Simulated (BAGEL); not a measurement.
# CH7BGe (SMILES C[BH][GeH3]): HF/STO-3G (density fitting with cc-pvqz-jkfit)

Aim: the energy change on altering one bond length of CH7BGe at HF/STO-3G (density fitting with cc-pvqz-jkfit), from 2 runs. 

The results are computed with BAGEL 1.2.2.

7 further runs of the same task are left out: 6 that didn't finish, 1 set aside as unsound or not needed.

**1. Starting point**

CH7BGe has 10 atoms, charge 0, and is taken as a singlet. As SMILES, `C[BH][GeH3]`. The shape is that of a PBE0-D4/def2-TZVP optimisation.

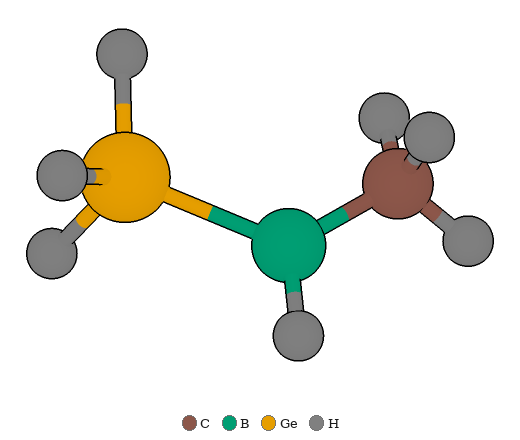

The structure, seen from a chosen angle (carbon brown, boron teal, germanium amber, hydrogen grey).

**2. The energy at HF/STO-3G (density fitting with cc-pvqz-jkfit)**

Contents of hf.json:

```json
{ "bagel" : [

{
  "title" : "molecule",
  "basis" : "sto-3g",
  "df_basis" : "cc-pvqz-jkfit",
  "angstrom" : true,
  "geometry" : [
    { "atom" : "C", "xyz" : [      -1.211300,       0.848000,      -0.579700 ] },
    { "atom" : "B", "xyz" : [      -0.013900,      -0.123000,      -0.719700 ] },
    { "atom" : "Ge", "xyz" : [       1.111300,      -0.784600,       0.881600 ] },
    { "atom" : "H", "xyz" : [      -1.972600,       0.748500,      -1.357000 ] },
    { "atom" : "H", "xyz" : [      -0.747300,       1.837300,      -0.749600 ] },
    { "atom" : "H", "xyz" : [      -1.677100,       0.898700,       0.405800 ] },
    { "atom" : "H", "xyz" : [       0.326000,      -0.481700,      -1.813000 ] },
    { "atom" : "H", "xyz" : [       0.918400,      -2.307400,       1.048300 ] },
    { "atom" : "H", "xyz" : [       0.729200,      -0.128900,       2.224000 ] },
    { "atom" : "H", "xyz" : [       2.620500,      -0.558300,       0.662100 ] }
  ]
},

{
  "title" : "hf"
},

{
  "title" : "print",
  "file" : "orbitals.molden",
  "orbitals" : true
}

]}
```

On the command line:

```
$ BAGEL_NUM_THREADS=1 BAGEL hf.json > hf.out
```

Output:

```text
* using 1 threads per process

  ===============================================================
  ===============================================================

  *** Geometry ***

  { "atom" : "C", "xyz" : [     -2.289025,      1.602488,     -1.095474 ] },
  { "atom" : "B", "xyz" : [     -0.026267,     -0.232436,     -1.360036 ] },
  { "atom" : "Ge", "xyz" : [      2.100053,     -1.482679,      1.665983 ] },
  { "atom" : "H", "xyz" : [     -3.727674,      1.414460,     -2.564358 ] },
  { "atom" : "H", "xyz" : [     -1.412192,      3.471994,     -1.416539 ] },
  { "atom" : "H", "xyz" : [     -3.169260,      1.698297,      0.766851 ] },
  { "atom" : "H", "xyz" : [      0.616051,     -0.910281,     -3.426073 ] },
  { "atom" : "H", "xyz" : [      1.735524,     -4.360354,      1.981000 ] },
  { "atom" : "H", "xyz" : [      1.377988,     -0.243586,      4.202751 ] },
  { "atom" : "H", "xyz" : [      4.952027,     -1.055034,      1.251188 ] },

  Number of auxiliary basis functions:      787

  Since a DF basis is specified, we compute 2- and 3-index integrals:
    o Being stored without compression. Storage requirement is 0.008 GB

  Number of basis functions:       35
  Number of electrons      :       50

    * METHOD: MOLECULE                             0.78

  *** RHF ***

  === Nuclear Repulsion ===
   160.4913159198

      * DIIS with orbital gradients will be used.

  === RHF iteration (sto-3g) ===
      0      -2117.56369127          0.00680607           0.06
      1      -2117.59404438          0.00178051           0.06
      2      -2117.59625354          0.00027977           0.06
      3      -2117.59630837          0.00003609           0.06
      4      -2117.59630925          0.00000513           0.06
      5      -2117.59630927          0.00000168           0.06
      6      -2117.59630927          0.00000064           0.06
      7      -2117.59630927          0.00000018           0.06
      8      -2117.59630927          0.00000003           0.06
      9      -2117.59630927          0.00000001           0.06
    * SCF iteration converged.

    * Permanent dipole moment:
           (    0.159588,    -0.189366,     0.121832) a.u.

    * METHOD: HF                                   0.79

    * METHOD: PRINT                                0.00

  ===============================================================
```

Wall time 1.8 s (1 thread of Intel Xeon Platinum 8259CL at 2.50GHz (Skylake/Cascade Lake), shared host); peak memory 0.093 GiB.

**3. The distorted shape**

Contents of calc.json:

```json
{ "bagel": [

{
  "title": "molecule",
  "basis": "sto-3g",
  "df_basis": "cc-pvqz-jkfit",
  "angstrom": true,
  "geometry": [
    { "atom": "C", "xyz": [      -0.830671,       0.897747,      -0.191072 ] },
    { "atom": "B", "xyz": [       0.366729,      -0.073253,      -0.331072 ] },
    { "atom": "Ge", "xyz": [       1.491929,      -0.734853,       1.270228 ] },
    { "atom": "H", "xyz": [      -1.972600,       0.748500,      -1.357000 ] },
    { "atom": "H", "xyz": [      -0.366671,       1.887047,      -0.360972 ] },
    { "atom": "H", "xyz": [      -1.296471,       0.948447,       0.794428 ] },
    { "atom": "H", "xyz": [       0.706629,      -0.431953,      -1.424372 ] },
    { "atom": "H", "xyz": [       1.299029,      -2.257653,       1.436928 ] },
    { "atom": "H", "xyz": [       1.109829,      -0.079153,       2.612628 ] },
    { "atom": "H", "xyz": [       3.001129,      -0.508553,       1.050728 ] }
  ]
},

{ "title": "hf" },

{ "title": "print", "file": "orbitals.molden", "orbitals": true }

]}
```

On the command line:

```
$ BAGEL_NUM_THREADS=1 BAGEL calc.json > calc.out
```

Output:

```text
* using 1 threads per process

  ===============================================================
  ===============================================================

  *** Geometry ***

  { "atom" : "C", "xyz" : [     -1.569741,      1.696496,     -0.361074 ] },
  { "atom" : "B", "xyz" : [      0.693017,     -0.138428,     -0.625635 ] },
  { "atom" : "Ge", "xyz" : [      2.819337,     -1.388671,      2.400383 ] },
  { "atom" : "H", "xyz" : [     -3.727674,      1.414460,     -2.564358 ] },
  { "atom" : "H", "xyz" : [     -0.692908,      3.566002,     -0.682138 ] },
  { "atom" : "H", "xyz" : [     -2.449975,      1.792305,      1.501251 ] },
  { "atom" : "H", "xyz" : [      1.335335,     -0.816273,     -2.691673 ] },
  { "atom" : "H", "xyz" : [      2.454809,     -4.266346,      2.715400 ] },
  { "atom" : "H", "xyz" : [      2.097273,     -0.149577,      4.937151 ] },
  { "atom" : "H", "xyz" : [      5.671312,     -0.961026,      1.985588 ] },

  Number of auxiliary basis functions:      787

  Since a DF basis is specified, we compute 2- and 3-index integrals:
    o Being stored without compression. Storage requirement is 0.008 GB

  Number of basis functions:       35
  Number of electrons      :       50

    * METHOD: MOLECULE                             0.77

  *** RHF ***

  === Nuclear Repulsion ===
   158.7167675875

      * DIIS with orbital gradients will be used.

  === RHF iteration (sto-3g) ===
      0      -2117.43182135          0.00807951           0.07
      1      -2117.46916998          0.00224693           0.06
      2      -2117.47202031          0.00065690           0.06
      3      -2117.47225486          0.00011692           0.06
      4      -2117.47226157          0.00003455           0.06
      5      -2117.47226236          0.00000808           0.06
      6      -2117.47226241          0.00000307           0.06
      7      -2117.47226241          0.00000069           0.06
      8      -2117.47226242          0.00000014           0.06
      9      -2117.47226242          0.00000003           0.06
     10      -2117.47226242          0.00000001           0.06
     11      -2117.47226242          0.00000000           0.06
    * SCF iteration converged.

    * Permanent dipole moment:
           (    0.062278,    -0.180717,     0.026565) a.u.

    * METHOD: HF                                   0.90

    * METHOD: PRINT                                0.00

  ===============================================================
```

It took 1.9 s on 1 thread of Intel Xeon Platinum 8259CL at 2.50GHz (Skylake/Cascade Lake), shared host; peak memory 0.093 GiB.

**4. Outcome**

At HF/STO-3G (density fitting with cc-pvqz-jkfit):

| quantity | value |
| --- | --- |
| first shape: total energy | -2117.59631 Eh |
| first shape: dipole moment | 0.70 D |
| first shape: HOMO energy | -9.00 eV |
| first shape: LUMO energy | 6.54 eV |
| first shape: HOMO–LUMO gap | 15.54 eV |
| distorted shape: total energy | -2117.47226 Eh |
| distorted shape: dipole moment | 0.49 D |
| distorted shape: HOMO energy | -8.49 eV |
| distorted shape: LUMO energy | 6.15 eV |
| distorted shape: HOMO–LUMO gap | 14.65 eV |
| energy change with the C1–H4 bond stretched from 1.093 to 1.639 Å | 3.375 eV |

With the C1–H4 bond stretched from 1.093 to 1.639 Å the energy rises by 3.38 eV (326 kJ/mol). The first shape isn't relaxed at this level, so the change isn't measured from a minimum. The minimal basis adds a large error of its own.
